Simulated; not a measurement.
# FHOSi···HF: what the fields show

```json
{"atom": "Si", "x (Å)": "-1.0358", "y (Å)": "0.0175", "z (Å)": "0.4292"}
{"atom": "H", "x (Å)": "1.4941", "y (Å)": "0.4617", "z (Å)": "0.5951"}
{"atom": "F", "x (Å)": "1.4589", "y (Å)": "-0.1439", "z (Å)": "1.2907"}
{"atom": "F", "x (Å)": "-0.0139", "y (Å)": "1.0689", "z (Å)": "-0.3333"}
{"atom": "O", "x (Å)": "-0.7973", "y (Å)": "-1.2526", "z (Å)": "-0.5903"}
{"atom": "H", "x (Å)": "-1.2735", "y (Å)": "-2.0617", "z (Å)": "-0.4153"}
```

All numbers below come from an electronic-structure code, RKS BHLYP-D4/def2-SVP.

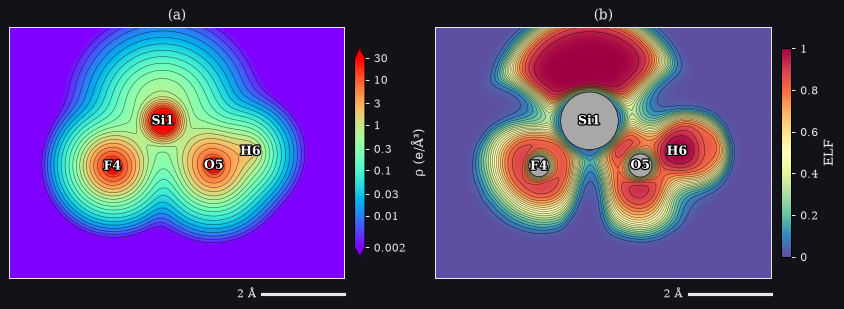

Figure 1. (a) electron density; (b) ELF on the plane of atoms F4, Si1 and O5. Grey discs cover the atomic cores in the ELF map.

Question: Interpret the plot.

Answer:
- The section cuts through Si, F, O and H sites.
- Si–O (1.65 Å): the density is about 1.1 e/Å³ at the midpoint; the ELF peaks at about 0.90 between the atoms, as expected for a polar covalent bond.
- Si–F (1.65 Å): ρ is about 0.93 e/Å³ halfway; the ELF peaks at about 0.85 in the valence shell of F, 0.6 Å from its nucleus, and is about 0.45 at the midpoint.
- O–H (0.95 Å): ρ is about 3.7 e/Å³ halfway; the ELF climbs to about 1 towards the hydrogen, as it does in any bond to H: a covalent bond by its length.
- The ELF also peaks beside O5, F4 and Si1, away from the bonds: lone-pair regions.

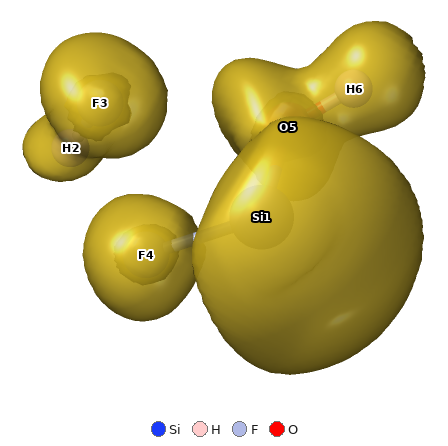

Figure 2. Isosurface of the ELF at 0.75 (yellow), seen at a tilt. Core shells and regions of very low density are left out.

Question: Identify the bonds, lone pairs and shells in this picture.

Answer: The surface consists of one lobe on Si, pointing away from the bonds (lone pairs), one region wrapped around F (its lone pairs, merged into a ring or cap), one joined region spread over several atoms (F, H), in which their bonds and any lone pairs are merged and one joined region spread over several atoms (H, O), in which their bonds and any lone pairs are merged. Profiles from the grid: F4···H2 (1.87 Å): the ELF dips to about 0.05 between them (a closed-shell contact with the geometry of a hydrogen bond).

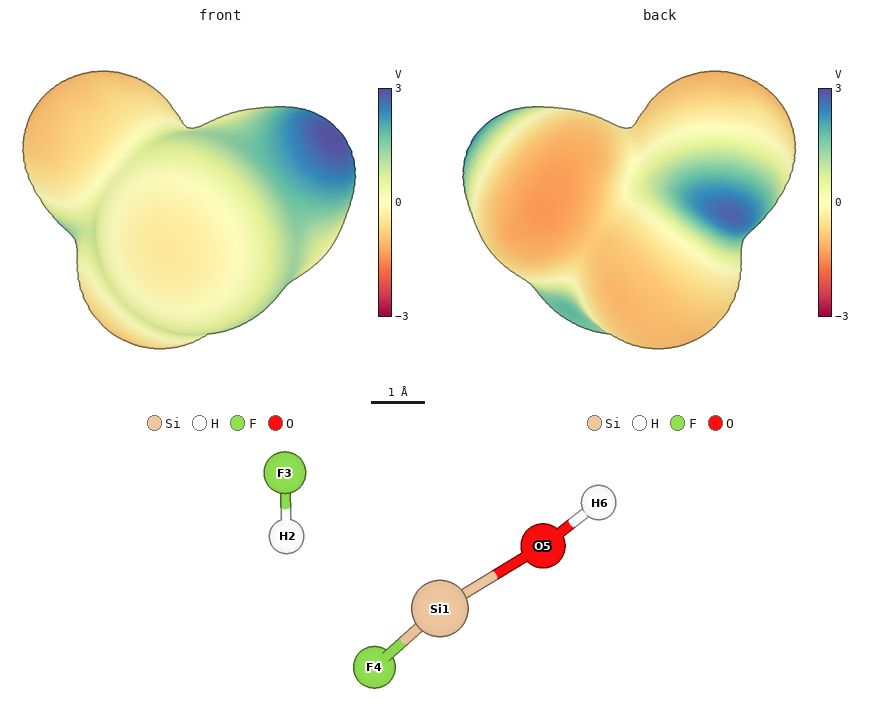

Figure 3. The molecular electrostatic potential painted on the density surface at 0.002 e/bohr³, seen from the front and from behind; the colour scale runs from red (negative) to blue (positive). The bare structure is drawn below in the same view.

Question: Describe the electrostatic potential map.

Answer: The most negative region (about −1.4 V, or −32 kcal/mol for a unit charge) lies over O5, the most positive (about +2.9 V, or +67 kcal/mol for a unit charge) over H6. O5 is a likely acceptor of a hydrogen bond.

Timing: the BHLYP-D4/def2-SVP relaxation behind this (6 atoms in its input) needed 57 s of wall time on one thread of Arm Neoverse V2, with a peak memory of 0.14 GiB. Command: `dft run input.yaml --threads 1 --pin off --max-ram 2048MiB --backend cpu --events-out ev --progress --plain --runs-dir out`. The host was shared, so the time is rough. The program was a development build.
